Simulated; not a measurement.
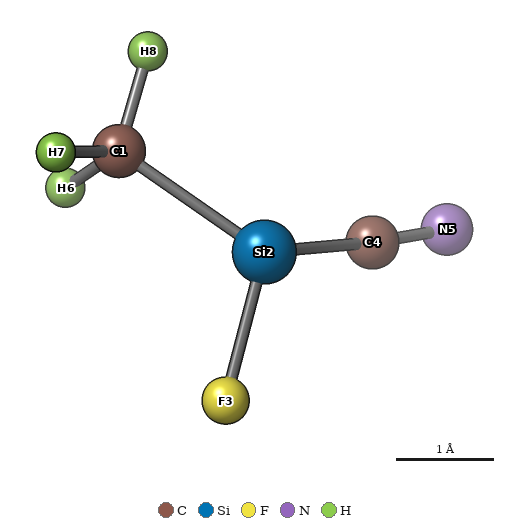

**Figure 1.** The input geometry of run 1 (ball-and-stick view, seen at a tilt; atoms are numbered from 1 in the order of the input). Bond lengths as drawn: C–H 1.09 Å, C–N 1.15 Å, C–Si 1.85 Å and F–Si 1.60 Å.

# Two runs on C₂H₃FNSi

System: C₂H₃FNSi, multiplicity 2, SMILES C[Si](F)C#N.
Method of run 1: UKS SPW92 (LDA)/def2-TZVPP.

The geometry comes from this level: PBE0-D4/def2-TZVP. Text and figures count atoms from 1; the logs count them from 0 in places.

**Input, run 1**
```yaml
crystal:
  periodic: [false, false, false]
  atoms:
    - {symbol: C, position_ang: [-0.720071, -0.694714, 0.614586]}
    - {symbol: Si, position_ang: [0.648158, 0.537442, 0.407396]}
    - {symbol: F, position_ang: [2.073131, -0.168594, 0.549192]}
    - {symbol: C, position_ang: [0.585762, 1.270804, -1.285939]}
    - {symbol: N, position_ang: [0.501086, 1.829683, -2.291991]}
    - {symbol: H, position_ang: [-0.589714, -1.510998, -0.101938]}
    - {symbol: H, position_ang: [-0.723730, -1.107282, 1.624658]}
    - {symbol: H, position_ang: [-1.682420, -0.213441, 0.428135]}
basis:
  gaussian: {orbitals: def2-TZVPP}
magnetization: {spin_polarized: true, initial_magnetization: 1}
hamiltonian: {xc: lda}
output: {orbitals: {seedname: orbitals}}
```

Command:
```bash
dft run in.yaml --threads 4 --pin off --events-out ev --progress --plain --max-ram 10444MiB
```

Hardware: 4 threads of Intel Xeon @ 2.80GHz, 23 GiB of memory available, shared host.

**Output (run 1)**
```
Functional definition: SPW92
  exchange = slater_x
  correlation = pw_c
1136 factors; their error is unknown
mean field evaluation 1: about -14113.3435 eV, gradient 6.1e1 eV
mean field evaluation 2: about -14030.3433 eV, gradient 1.3e2 eV
mean field evaluation 4: about -14129.5078 eV, gradient 1.0e1 eV
mean field evaluation 8: about -14129.9159 eV, gradient 2.0e-1 eV
mean field evaluation 16: about -14129.8906 eV, gradient 3.2e-3 eV
mean field -14129.89062906 eV, -519.2639030342 hartree, gradient 2.6e-5 eV, S^2 0.751119; 0 other end points of the search recorded, 0 dependent functions left out
reference -14129.89066277 eV, -519.2639042727 hartree; 23, 22 occupied and 185, 186 virtual orbitals, 1136 factors
Total energy: -14129.89066277 eV, -519.2639042727 hartree
```

For run 2 the input was changed thus:
```diff
-  gaussian: {orbitals: def2-TZVPP}
+  gaussian: {orbitals: def2-SVP}
-hamiltonian: {xc: lda}
+hamiltonian: {xc: {name: wB97M-V}}
```

What does this change do to the results?

The total energies belong to different models, so their difference says nothing on which is more stable or more accurate. The HOMO goes from −5.73 to −8.58 eV. The LUMO goes from −4.46 to −1.35 eV. The basis functions go from 208 to 89.

**Output (run 2)**
```
Functional definition: wB97M-V
  parameter omega = 0.3/bohr
  parameter cx = 0.15
  parameter cx01 = 1.007
  parameter cx10 = 0.259
  parameter css00 = 0.443
  parameter css04 = -1.437
  parameter css10 = -4.535
  parameter css20 = -3.390
  parameter css43 = 4.278
  parameter cos00 = 1.000
  parameter cos10 = 1.358
  parameter cos20 = 2.924
  parameter cos21 = -8.812
  parameter cos60 = -1.390
  parameter cos61 = 9.142
  parameter b = 6.0
  parameter c = 0.01
  gx(w, u) = 1 - cx + cx01*u + cx10*w
  gss(w, u) = css00 + css04*u^4 + css10*w + css20*w^2 + css43*w^4*u^3
  gos(w, u) = cos00 + cos10*w + (cos20 + cos21*u)*w^2 + (cos60 + cos61*u)*w^6
  exchange = spin_sum(e_x_unif_sr(omega)*gx(b97_w, b97_u_x)) + cx*exact_x_sr(omega) + exact_x_lr(omega)
  correlation = spin_sum(e_c_pw_mod_same_spin*gss(b97_w, b97_u_same))
      + integral(e_c_pw_mod_opposite_spin*gos(b97_w_opposite, b97_u_opposite)) + vv10(b, c)
884 factors; integrals over basis functions are off by at most 1.3e-3 eV
244 factors; integrals over basis functions are off by at most 7.4e-6 eV
mean field evaluation 1: about -14191.5242 eV, gradient 3.5e1 eV
mean field evaluation 2: about -14190.6688 eV, gradient 4.1e1 eV
mean field evaluation 4: about -14197.2613 eV, gradient 2.0e0 eV
mean field evaluation 8: about -14197.3794 eV, gradient 2.5e-1 eV
mean field evaluation 16: about -14197.3803 eV, gradient 5.9e-4 eV
mean field -14197.38028583 eV, -521.7441021744 hartree, gradient 5.9e-5 eV, S^2 0.751725; 0 other end points of the search recorded, 0 dependent functions left out
reference -14197.38032007 eV, -521.7441034327 hartree; 23, 22 occupied and 66, 67 virtual orbitals, 884 factors
Total energy: -14197.38032007 eV, -521.7441034327 hartree
```

**The two runs side by side**

| quantity | run 1 | run 2 |
| --- | --- | --- |
| outcome | converged | converged |
| total energy (hartree) | −519.263904 | −521.744103 |
| HOMO (eV) | −5.73 | −8.58 |
| LUMO (eV) | −4.46 | −1.35 |
| ⟨S²⟩ | 0.751 | 0.752 |
| basis functions | 208 | 89 |
| wall time (shared host) | 1.1 s | 3.7 s |
